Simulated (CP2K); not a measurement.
# Vinylcyclopropane: bond lengths and angles

Vinylcyclopropane (C₅H₈), its geometry optimised with PBE in CP2K. Hydrogen atoms carry no label.

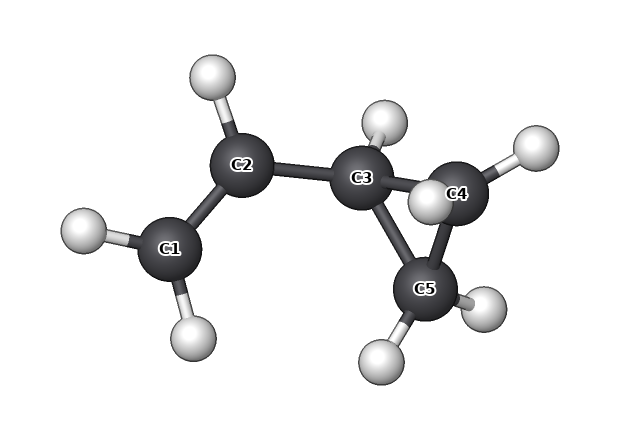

The atoms other than hydrogen don't lie in one plane. Among the bonds without hydrogen the shortest is a C–C bond with 1.339 Å, the longest a C–C bond with 1.526 Å. As a rule a carbon–carbon single bond measures about 1.54 Å, a double bond 1.34 Å and a triple bond 1.20 Å, so the lengths tell the bonds apart.

```
 bond  length (Å)
C1–C2       1.339
C2–C3       1.484
C3–C4       1.526
C3–C5       1.509
C4–C5       1.511
```

| angle | degrees |
| --- | --- |
| C1–C2–C3 | 126.7 |
| C2–C3–C4 | 120.2 |
| C2–C3–C5 | 122.7 |
| C4–C3–C5 | 59.7 |
| C3–C4–C5 | 59.6 |
| C3–C5–C4 | 60.7 |

Measured cost: 7.6 min on 2 threads of Arm Neoverse V2, shared host (CP2K, relaxation, PBE, C5H8, 13 atoms, basis TZV2P-MOLOPT).
